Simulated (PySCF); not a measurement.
```xyz
13

C     1.7645    0.8574   -0.2758
C     0.5643    0.3369   -0.0807
C     0.2655   -1.1354   -0.2118
C    -1.1943   -1.3160    0.0849
N    -1.9407   -0.3453    0.3791
Si   -1.0708    1.1753    0.3921
H     1.9432    1.9142   -0.1734
H     2.6223    0.2568   -0.5452
H     0.8575   -1.7345    0.4867
H     0.4834   -1.5075   -1.2175
H    -1.6105   -2.3196    0.0415
H    -1.0836    1.7500    1.7330
H    -1.6051    2.0681   -0.6306
```

Geometry: GFN2-xTB.

Computed with PBE0/pcSseg-1, SCF density, gas phase, non-relativistic in PySCF.

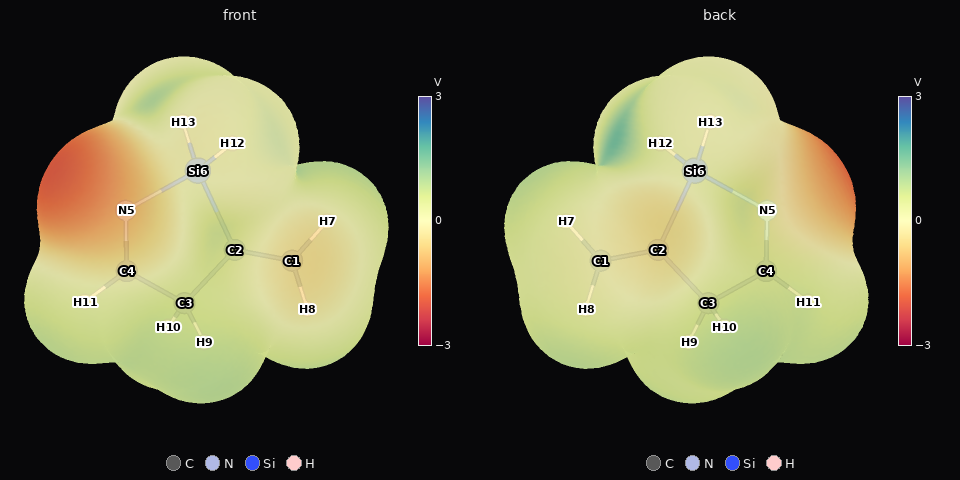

C₄H₇NSi. The molecular electrostatic potential painted on the density surface at 0.002 e/bohr³, seen from the front and from behind; the colour scale runs from red (negative) to blue (positive).

Question: Describe the electrostatic potential map.

Answer: The most negative region (about −2.0 V) lies over N5, the most positive (about +1.6 V) over Si6. N5 is a likely acceptor of a hydrogen bond.

Cost: the PBE0/pcSseg-1 NMR shielding run behind this (13 atoms in its input) needed 17 s on one thread of Arm Neoverse V2, with a peak memory of 0.7 GiB. The host was shared with other jobs, which can slow a run.
